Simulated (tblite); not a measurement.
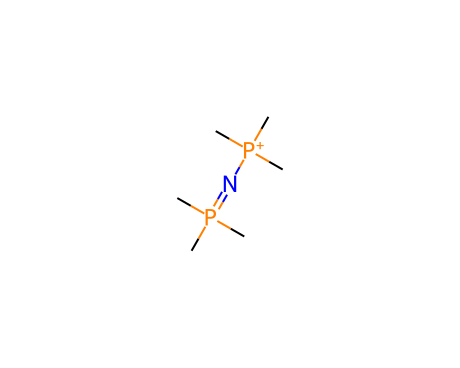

(Drawn from a calculation with tblite.)

2D structure. Charge +1, singlet.

### Give its SMILES.

CP(C)(C)=N[P+](C)(C)C

### What is the molecular formula?

C6H18NP2, charge +1.

Cost: the GFN2-xTB harmonic vibrations run behind this (27 atoms in its input) took 1.6 s of wall time on one thread of AMD EPYC 9R14, with a peak memory of 0.18 GiB. The host was shared with other jobs, which can slow a run.
